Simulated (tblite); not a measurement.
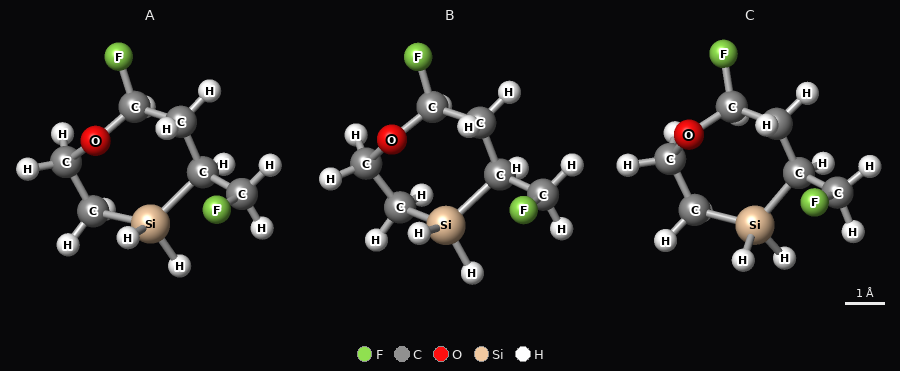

3 geometries from one relaxation of C₆H₁₂F₂OSi, in shuffled order. The picture is a ball-and-stick view, seen at a tilt.

Method: GFN2-xTB geometry optimisation, gas phase (tblite 0.8.0). 

Question: Order the frames from highest to lowest energy.

Answer: C, A, B. They are steps 0, 30, 92, at +24.0 kcal/mol, +2.88 kcal/mol relative to the last. The atom that moves furthest after the best rigid fit is an H atom (1.03 Å). By element the largest moves are H 1.03 Å, Si 0.39 Å, F 0.35 Å, C 0.32 Å, O 0.18 Å. Among the contacts that change: O–Si 2.955 → 2.628 Å, C–Si 1.823 → 1.923 Å, C–O 1.370 → 1.422 Å, C–C 1.488 → 1.528 Å. Among the angles between lasting bonds that change: C–O–C 105.4° → 116.7°, C–C–Si 117.0° → 106.3°, C–Si–C 119.6° → 109.9°. Groups turn about C–Si by about 45°, C–C by about 40°, C–Si by about 30°. After 92 geometry steps the energy has fallen by 24.0 kcal/mol. Cost: 2.8 s on 1 thread of Intel(R) Xeon(R) Processor @ 2.50GHz (shared host).
